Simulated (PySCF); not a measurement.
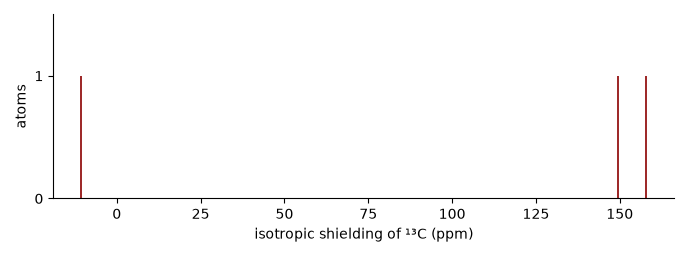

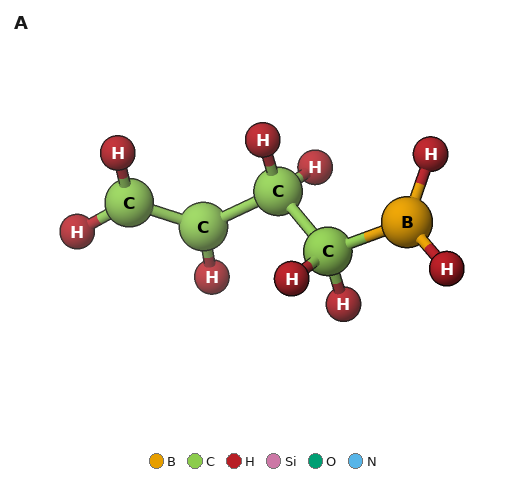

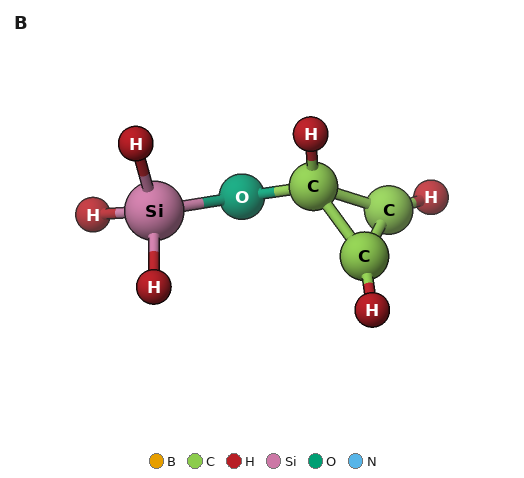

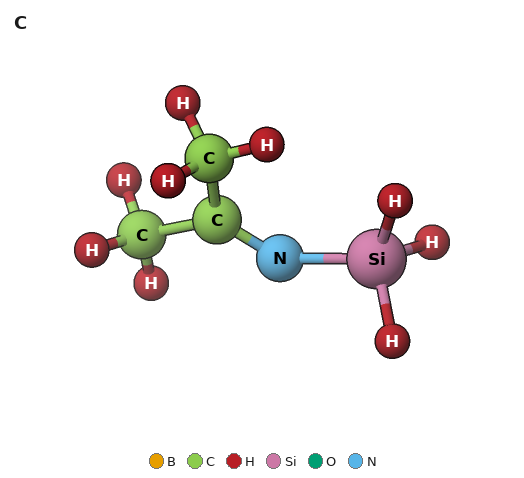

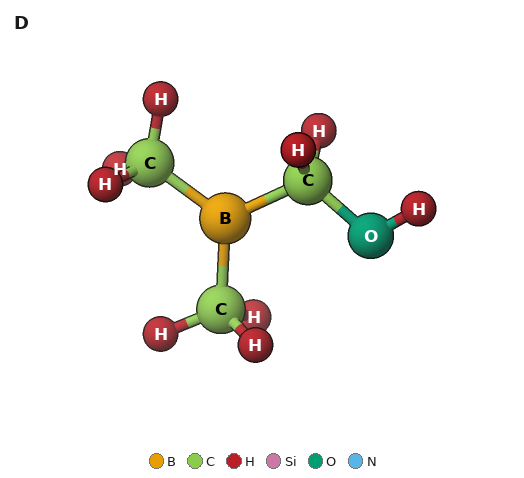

The sticks are computed shieldings of one of the molecules, for one fixed geometry (PBE0-D3(BJ)/def2-SVP) with near-equal lines merged to their mean. Low shielding means a high chemical shift. Method: GIAO PBE0/IGLO-III NMR shielding, non-relativistic, gas phase (PySCF 2.14.0).

**Match the spectrum to a structure.**

C, `CC(C)=N[SiH3]`. Its 3 C atoms give lines at −10.6, 149.5, 157.9 ppm.

Run times: 4 timed runs behind this (PBE0/IGLO-III NMR shielding; inputs of 11 to 14 atoms) took 21 to 34 s of wall time each, on one thread of Arm Neoverse V1 or Arm Neoverse V2. The hosts were shared with other jobs.
